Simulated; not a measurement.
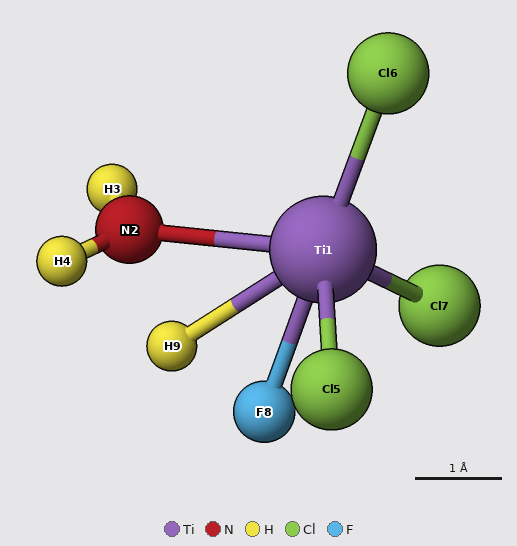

The input geometry (ball-and-stick view, seen at a tilt; atoms are numbered from 1 in the order of the input). Sticks mark near contacts. Bond lengths as drawn: Cl–Ti 2.37 Å, F–Ti 2.13 Å, H–N 1.06 Å, H–Ti 2.28 Å and N–Ti 2.41 Å.

TiNH3Cl3F: geometry relaxation (part 1 of 2)

- system: TiNH3Cl3F
- method: RKS PBE-D4/def2-SVP

The input holds or restrains some coordinates. It belongs to a series of runs on one base structure; here: pulled along the bonds that form and break, towards end B. Figures and captions count atoms from 1; the log counts them from 0 in places.

### Input
```yaml
crystal:
  periodic: [false, false, false]
  atoms:
    - { symbol: Ti, position_ang: [0.0, 0.0, 0.0] }
    - { symbol: "N", position_ang: [0.0, 0.0, 2.41] }
    - { symbol: H, position_ang: [-0.877, -0.2713, 2.94] }
    - { symbol: H, position_ang: [0.877, 0.2713, 2.94] }
    - { symbol: Cl, position_ang: [2.2349, 0.0, -0.7892] }
    - { symbol: Cl, position_ang: [-1.1163, 1.9339, -0.7892] }
    - { symbol: Cl, position_ang: [-1.1163, -1.9339, -0.7892] }
    - { symbol: F, position_ang: [1.1117, -1.6882, 0.6716] }
    - { symbol: H, position_ang: [0.7413, -1.1257, 1.8426] }
basis:
  gaussian: { orbitals: def2-SVP }
hamiltonian:
  xc: pbe
  dispersion: d4
relax:
  f_tol: 0.15
  max_steps: 25
  restrain:
    - { distance: [0, 7], at: 1.83, k: 30.0 }
    - { distance: [8, 1], at: 1.06, k: 30.0 }
    - { distance: [0, 1], at: 3.26, k: 30.0 }
    - { distance: [8, 7], at: 2.12, k: 30.0 }
```

Launch command:
```bash
dft run input.yaml --threads 4 --pin off --max-ram 5120MiB --backend cpu --events-out ev --progress --plain --runs-dir out
```

### What the program printed
```
The last accepted step is kept in [file] (removed where the run ends without a failure and the disk answers)
Engine: dft, aarch64-unknown-linux-gnu
Functional definition: PBE
  parameter kappa = 0.804
  parameter beta = 0.06672455060314922
  exchange = pbe_x(kappa = kappa, mu = beta*pi^2/3)
  correlation = pbe_c(beta = beta)
1459 factors; their error is unknown
mean field evaluation 1: about -64889.3952 eV, gradient 6.9e1 eV
mean field evaluation 2: about -64241.2410 eV, gradient 4.5e2 eV
mean field evaluation 4: about -64865.0239 eV, gradient 1.4e2 eV
mean field evaluation 8: about -64899.8587 eV, gradient 5.2e-2 eV
mean field evaluation 16: about -64897.9566 eV, gradient 9.1e0 eV
mean field -64899.79385247 eV, -2385.0234334180 hartree, gradient 1.7e-5 eV, S^2 0.000000; 1 other end points of the search recorded, 0 dependent functions left out
the calculation of the forces begins
reference -64899.79395652 eV, -2385.0234372419 hartree; 46, 46 occupied and 82, 82 virtual orbitals, 1459 factors
relax step   1: F+E_penalty+E_count = -64900.07264739 eV  Δ(F+E_penalty+E_count) = +0.000e0 eV  max|allowed force component| = 2.448e0 eV/Å  E_restraint = 23.49017291 eV  max|allowed force component, restraints' pulls added| = 2.452e1 eV/Å  Δτ_max = 0.0000 Å  (78 SCF iters, accepted)
  distance Ti 0 - F 7 = 2.1300 Å
  distance H 8 - N 1 = 1.4624 Å
  distance Ti 0 - N 1 = 2.4100 Å
  distance H 8 - F 7 = 1.3509 Å
these checks for a lower state are left out or cut short: starts, cluster_reference, orbital_swaps, neighbouring_geometries, increment
1459 factors; their error is unknown
mean field -64900.13226180 eV, -2385.0358697315 hartree, gradient 1.6e-5 eV, S^2 0.000000; 0 other end points of the search recorded, 0 dependent functions left out
[... from here on the field's lines of each further geometry are left out, up to the last ...]
relax step   2: F+E_penalty+E_count = -64900.40441624 eV  Δ(F+E_penalty+E_count) = -3.318e-1 eV  max|allowed force component| = 4.534e0 eV/Å  E_restraint = 9.86348115 eV  max|allowed force component, restraints' pulls added| = 1.703e1 eV/Å  Δτ_max = 0.1941 Å  (46 SCF iters, accepted)
relax step   3: F+E_penalty+E_count = -64900.84367297 eV  Δ(F+E_penalty+E_count) = -4.393e-1 eV  max|allowed force component| = 3.694e0 eV/Å  E_restraint = 2.65196761 eV  max|allowed force component, restraints' pulls added| = 7.362e0 eV/Å  Δτ_max = 0.1949 Å  (42 SCF iters, accepted)
relax step   4: F+E_penalty+E_count = -64901.53680321 eV  Δ(F+E_penalty+E_count) = -6.931e-1 eV  max|allowed force component| = 2.046e0 eV/Å  E_restraint = 0.14726373 eV  max|allowed force component, restraints' pulls added| = 1.503e0 eV/Å  Δτ_max = 0.1941 Å  (38 SCF iters, accepted)
relax step   5: F+E_penalty+E_count = -64902.14934209 eV  Δ(F+E_penalty+E_count) = -6.125e-1 eV  max|allowed force component| = 1.993e0 eV/Å  E_restraint = 0.08552172 eV  max|allowed force component, restraints' pulls added| = 1.147e0 eV/Å  Δτ_max = 0.2000 Å  (40 SCF iters, accepted)
relax step   6: F+E_penalty+E_count = -64902.68903368 eV  Δ(F+E_penalty+E_count) = -5.397e-1 eV  max|allowed force component| = 1.780e0 eV/Å  E_restraint = 0.03133240 eV  max|allowed force component, restraints' pulls added| = 1.185e0 eV/Å  Δτ_max = 0.1935 Å  (40 SCF iters, accepted)
relax step   7: F+E_penalty+E_count = -64903.06301508 eV  Δ(F+E_penalty+E_count) = -3.740e-1 eV  max|allowed force component| = 1.228e0 eV/Å  E_restraint = 0.02911584 eV  max|allowed force component, restraints' pulls added| = 4.695e-1 eV/Å  Δτ_max = 0.1949 Å  (40 SCF iters, accepted)
relax step   8: F+E_penalty+E_count = -64903.27136895 eV  Δ(F+E_penalty+E_count) = -2.084e-1 eV  max|allowed force component| = 8.029e-1 eV/Å  E_restraint = 0.01996276 eV  max|allowed force component, restraints' pulls added| = 3.299e-1 eV/Å  Δτ_max = 0.1971 Å  (39 SCF iters, accepted)
relax step   9: F+E_penalty+E_count = -64903.33267475 eV  Δ(F+E_penalty+E_count) = -6.131e-2 eV  max|allowed force component| = 7.891e-1 eV/Å  E_restraint = 0.01842742 eV  max|allowed force component, restraints' pulls added| = 2.221e-1 eV/Å  Δτ_max = 0.1944 Å  (38 SCF iters, accepted)
relax step  10: F+E_penalty+E_count = -64903.35632395 eV  Δ(F+E_penalty+E_count) = -2.365e-2 eV  max|allowed force component| = 8.516e-1 eV/Å  E_restraint = 0.01897969 eV  max|allowed force component, restraints' pulls added| = 1.115e-1 eV/Å  Δτ_max = 0.2000 Å  (37 SCF iters, accepted)
relax step  11: F+E_penalty+E_count = -64903.35253966 eV  Δ(F+E_penalty+E_count) = +3.784e-3 eV  max|allowed force component| = 7.550e-1 eV/Å  E_restraint = 0.01807803 eV  max|allowed force component, restraints' pulls added| = 6.079e-1 eV/Å  Δτ_max = 0.1933 Å  (32 SCF iters, rejected (line search))
relax step  12: F+E_penalty+E_count = -64903.37285629 eV  Δ(F+E_penalty+E_count) = -1.653e-2 eV  max|allowed force component| = 8.666e-1 eV/Å  E_restraint = 0.01973902 eV  max|allowed force component, restraints' pulls added| = 2.342e-1 eV/Å  Δτ_max = 0.0945 Å  (33 SCF iters, accepted)
relax step  13: F+E_penalty+E_count = -64903.39315355 eV  Δ(F+E_penalty+E_count) = -2.030e-2 eV  max|allowed force component| = 8.220e-1 eV/Å  E_restraint = 0.01978415 eV  max|allowed force component, restraints' pulls added| = 3.227e-1 eV/Å  Δτ_max = 0.0976 Å  (33 SCF iters, accepted)
relax step  14: F+E_penalty+E_count = -64903.42598035 eV  Δ(F+E_penalty+E_count) = -3.283e-2 eV  max|allowed force component| = 8.994e-1 eV/Å  E_restraint = 0.01586399 eV  max|allowed force component, restraints' pulls added| = 3.761e-1 eV/Å  Δτ_max = 0.1459 Å  (37 SCF iters, accepted)
relax step  15: F+E_penalty+E_count = -64903.46581356 eV  Δ(F+E_penalty+E_count) = -3.983e-2 eV  max|allowed force component| = 9.296e-1 eV/Å  E_restraint = 0.01470640 eV  max|allowed force component, restraints' pulls added| = 5.886e-1 eV/Å  Δτ_max = 0.1971 Å  (37 SCF iters, accepted)
relax step  16: F+E_penalty+E_count = -64903.52646377 eV  Δ(F+E_penalty+E_count) = -6.065e-2 eV  max|allowed force component| = 1.224e0 eV/Å  E_restraint = 0.02271992 eV  max|allowed force component, restraints' pulls added| = 1.866e-1 eV/Å  Δτ_max = 0.2000 Å  (38 SCF iters, accepted)
relax step  17: F+E_penalty+E_count = -64903.55160175 eV  Δ(F+E_penalty+E_count) = -2.514e-2 eV  max|allowed force component| = 1.181e0 eV/Å  E_restraint = 0.02624792 eV  max|allowed force component, restraints' pulls added| = 6.925e-2 eV/Å  Δτ_max = 0.2000 Å  (37 SCF iters, accepted)
relax step  18: F+E_penalty+E_count = -64903.52275684 eV  Δ(F+E_penalty+E_count) = +2.884e-2 eV  max|allowed force component| = 1.129e0 eV/Å  E_restraint = 0.02311199 eV  max|allowed force component, restraints' pulls added| = 8.450e-1 eV/Å  Δτ_max = 0.1951 Å  (38 SCF iters, rejected (line search))
the calculation of the forces begins
reference -64903.27783388 eV, -2385.1514673733 hartree; 46, 46 occupied and 82, 82 virtual orbitals, 1459 factors
relax step  19: F+E_penalty+E_count = -64903.55435980 eV  Δ(F+E_penalty+E_count) = -2.758e-3 eV  max|allowed force component| = 1.155e0 eV/Å  E_restraint = 0.02528436 eV  max|allowed force component, restraints' pulls added| = 7.523e-2 eV/Å  Δτ_max = 0.0737 Å  (32 SCF iters, accepted)
  distance Ti 0 - F 7 = 1.7958 Å
  distance H 8 - N 1 = 1.0434 Å
  distance Ti 0 - N 1 = 3.2452 Å
  distance H 8 - F 7 = 2.1242 Å
1459 factors; their error is unknown
mean field evaluation 160: about -64903.3487 eV, gradient 1.5e-1 eV
```

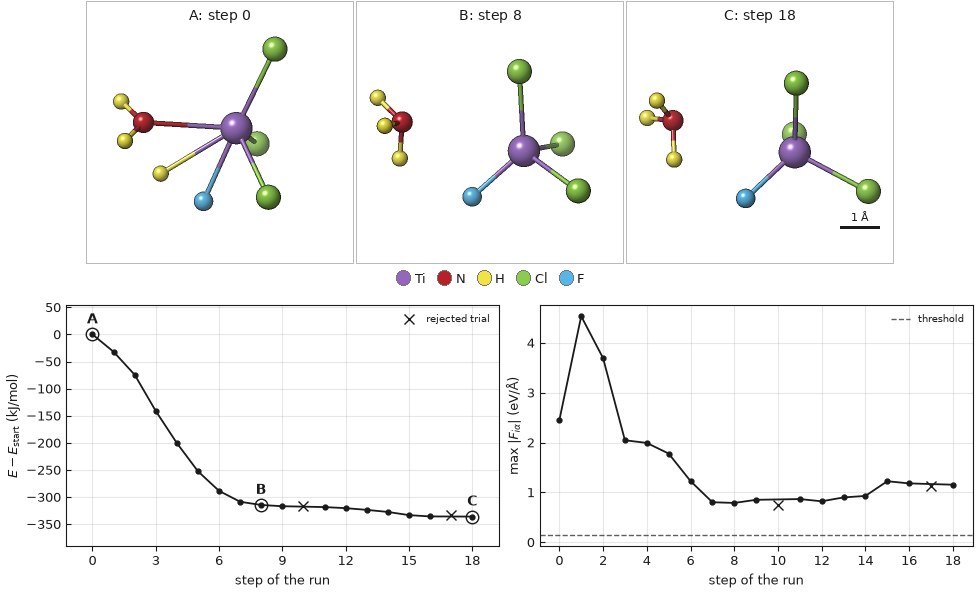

Frames of the restrained relaxation (ball-and-stick view, seen at a tilt) above the curves, on which the letters mark them (the first geometry is step 0 here and step 1 in the log).

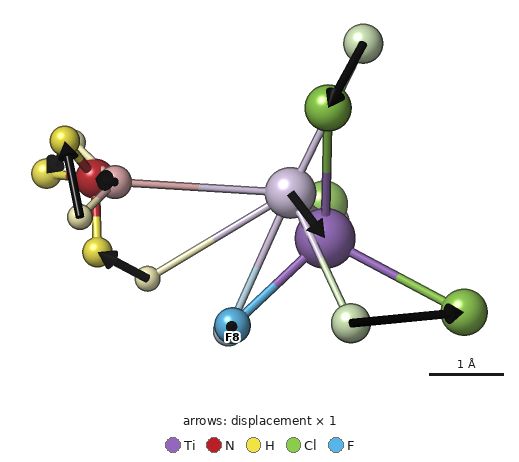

Start (faint) and end (solid) with the displacements as black arrows, at true length (ball-and-stick view, seen at a tilt). The two geometries are laid on each other by the best rigid fit. The energy falls by 335.9 kJ/mol in 18 geometry steps. The largest force component goes from 2.4 to 1.2 eV/Å. The line search rejected the trial steps at points 10, 17 (counted from 0) and went back. The atom that moves furthest after the best rigid fit is Cl5 (1.81 Å). Largest moves by element: Cl 1.81 Å, H 1.14 Å, F 1.02 Å, Ti 0.78 Å, N 0.48 Å. Distances before and after: Ti1–N2 2.410 → 3.245 Å, Ti1–H9 2.283 → 3.112 Å, N2–H9 1.462 → 1.043 Å, Ti1–F8 2.130 → 1.796 Å. New bonds form: N2–H9 (1.46 → 1.04 Å). Bonds break: Ti1–N2 (2.41 → 3.25 Å). Among the angles that change: Cl6–Ti1–F8 176.6° → 113.8°, Cl7–Ti1–F8 72.8° → 112.9°, Cl5–Ti1–F8 67.2° → 105.1°. (Atoms are counted from 1 in the order of the input.)

```
mean field -64903.27773590 eV, -2385.1514637725 hartree, gradient 1.4e-5 eV, S^2 0.000000; 1 other end points of the search recorded, 0 dependent functions left out
the calculation of the forces begins
reference -64903.27783388 eV, -2385.1514673733 hartree; 46, 46 occupied and 82, 82 virtual orbitals, 1459 factors
Total energy: -64903.55445778 eV, -2385.1616331142 hartree
Atom 0 at     0.541973    -0.294956    -0.496014 Å, force     0.502349    -0.358875     1.154604 eV/Å
Atom 1 at    -0.322431    -0.305966     2.631882 Å, force     0.561147    -0.188690    -0.382627 eV/Å
Atom 2 at    -0.944627    -0.911787     3.183783 Å, force     0.046151     0.039016    -0.042752 eV/Å
Atom 3 at    -0.174538     0.552879     3.180267 Å, force    -0.032670    -0.075228    -0.025950 eV/Å
Atom 4 at     1.624493    -0.449978    -2.381484 Å, force     0.014891    -0.016074    -0.008656 eV/Å
Atom 5 at     0.125060     1.834286    -0.252111 Å, force     0.001010    -0.027245     0.015145 eV/Å
Atom 6 at    -1.258329    -1.495545    -0.749269 Å, force    -0.013983     0.003906     0.006196 eV/Å
Atom 7 at     1.659181    -0.960945     0.742161 Å, force    -0.513735     0.366668    -0.885293 eV/Å
Atom 8 at     0.604518    -0.781887     2.577384 Å, force    -0.565158     0.256521     0.169333 eV/Å
Dipole moment:    -0.033200    -0.031554     0.517016 e Å
```

### Trajectory as extended XYZ (Å, eV, eV/Å), 19 frames, from step=1 to step=19
```
9
Properties=species:S:1:pos:R:3:forces:R:3 step=1 energy=-64900.07265
Ti    0.0000    0.0000    0.0000    1.2082  -1.6743   0.0700
N     0.0000    0.0000    2.4100    1.8193  -2.1350  -2.4482
H    -0.8770   -0.2713    2.9400    1.3995   0.3738  -0.3252
H     0.8770    0.2713    2.9400   -1.5841   0.2439  -0.1462
Cl    2.2349    0.0000   -0.7892   -1.6129   1.2661  -0.2158
Cl   -1.1163    1.9339   -0.7892    0.9133  -1.5910   0.7148
Cl   -1.1163   -1.9339   -0.7892    0.1832   1.9648   0.2280
F     1.1117   -1.6882    0.6716   -0.9218   0.7859   2.2846
H     0.7413   -1.1257    1.8426   -1.4047   0.7660  -0.1620
9
Properties=species:S:1:pos:R:3:forces:R:3 step=2 energy=-64900.40442
Ti    0.0482   -0.0706   -0.1743    1.3493  -1.8391   0.8384
N     0.0388   -0.0674    2.5233    2.1388  -3.1783  -4.5342
H    -0.8731   -0.2721    2.9577    0.7613   0.0606   0.4297
H     0.8811    0.2814    2.9657   -0.4190   0.9491   1.0845
Cl    2.2270    0.0171   -0.7999   -0.8095   1.4482  -0.8127
Cl   -1.1036    1.9120   -0.7819    0.8788  -1.5123   0.5498
Cl   -1.1199   -1.9189   -0.7932   -0.2690   1.3686  -0.3257
F     1.0964   -1.6742    0.5616   -1.2122   0.9165   1.5115
H     0.6603   -1.0212    1.9776   -2.4184   1.7867   1.2586
```

Run time: the PBE-D4/def2-SVP relaxation behind this (9 atoms in its input) took 34 s of wall time on 4 threads of Arm Neoverse V2, with a peak memory of 0.21 GiB. The host was shared with other jobs. The program was a development build.
